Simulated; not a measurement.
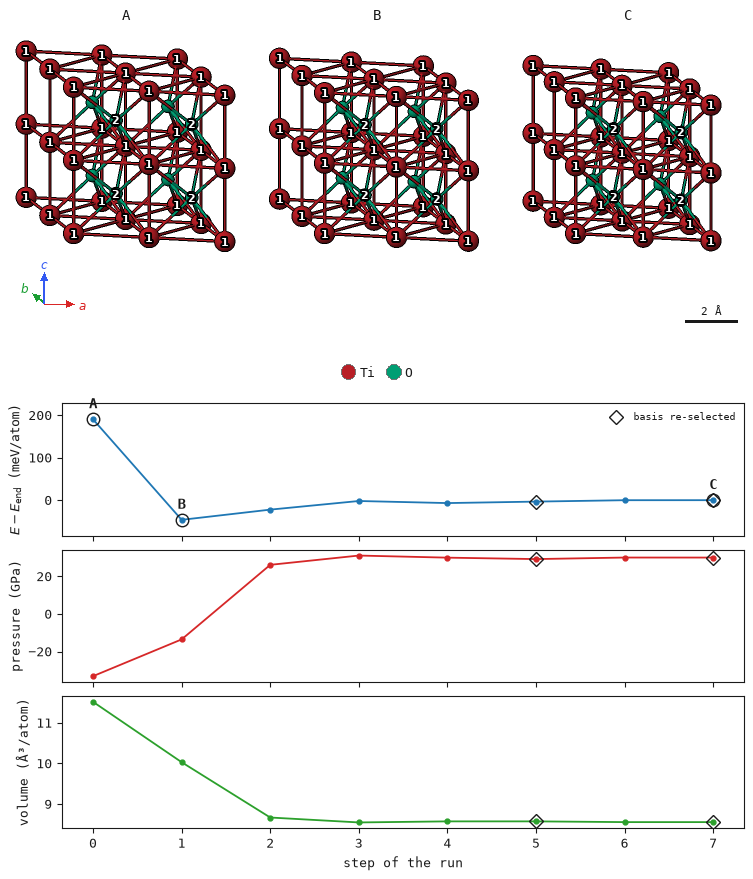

Frames of a relaxation of solid TiO (a generated structure, set up in P-6m2), marked on the history of the run. Style: ball-and-stick. Shown: the cell of the calculation, repeated 2 × 2 × 2 with one cell outlined, slightly off an axis.

The run lets cell and atoms move.

Computed with Kohn-Sham DFT of a periodic cell, PBEsol, built-in PAW.

Input file:
```yaml
crystal:
  lattice:
    - [3.00943415, 0.0, 0.0]
    - [-1.50471708, 2.60624643, 0.0]
    - [0.0, 0.0, 2.93705863]
  atoms:
    - { symbol: Ti, position: [0.0, 0.0, 0.0] }
    - { symbol: O, position: [0.6666666667, 0.3333333333, 0.5] }
hamiltonian:
  xc: pbesol
  pseudopotentials: { kind: paw }
kpoints:
  mp_grid: { grid: [10, 10, 9] }
scf:
  occupations: { method: fermi_dirac, width: 0.05 }
output:
  forces: true
  stress: true
  eigenvalues: true
relax:
  f_tol: 0.01
  max_steps: 40
  cell: { stress_tol: 0.05, p_target: 30.0 }
```

Command:
```bash
dft run input.yaml --threads 2 --pin off --max-ram 5632MiB --backend cpu --events-out ev --progress --plain --runs-dir out
```

What happens along the run?

Answer. The energy falls by 190 meV per atom in 5 accepted moves (7 points after the start). With the target pressure of 30 GPa, the enthalpy E + pV changes by −745 meV per atom. All forces vanish by symmetry, so only the cell relaxes. The pressure goes from −33.10 to 30.01 GPa. At 2 points the geometry stayed and the basis and grid were re-selected for the new cell (energy shift of 3.5 meV per atom at most each time). The atoms keep their places relative to the cell (all moves are under 0.005 Å). Cell: a = b 3.009 → 2.695 Å (−10.5 %), c 2.937 → 2.721 Å (−7.4 %). Volume −25.7 %. Some distances before and after: Ti1–Ti1 3.009 → 2.695 Å, Ti1–Ti1 (another image) 2.937 → 2.721 Å, Ti1–O2 2.275 → 2.067 Å. The space group stays P-6m2 (No. 187). Cost: 11 s on 2 threads of Arm Neoverse V1 (shared host), peak memory 0.32 GiB. From step 0 to 1: volume −12.9 %, energy −237 meV per atom. From step 1 to 7: volume −14.7 %, energy +46.3 meV per atom.

| step | E − E(0), meV/atom | pressure, GPa | volume, Å³/atom | note |
| --- | --- | --- | --- | --- |
| 0 | 0.00 | -33.10 | 11.518 |  |
| 1 | -236.72 | -13.54 | 10.031 |  |
| 2 | -212.70 | 26.15 | 8.669 |  |
| 3 | -192.37 | 31.09 | 8.548 |  |
| 4 | -197.27 | 29.97 | 8.574 |  |
| 5 | -193.79 | 29.21 | 8.574 | same geometry, new basis |
| 6 | -190.50 | 30.03 | 8.556 |  |
| 7 | -190.42 | 30.01 | 8.556 | same geometry, new basis |
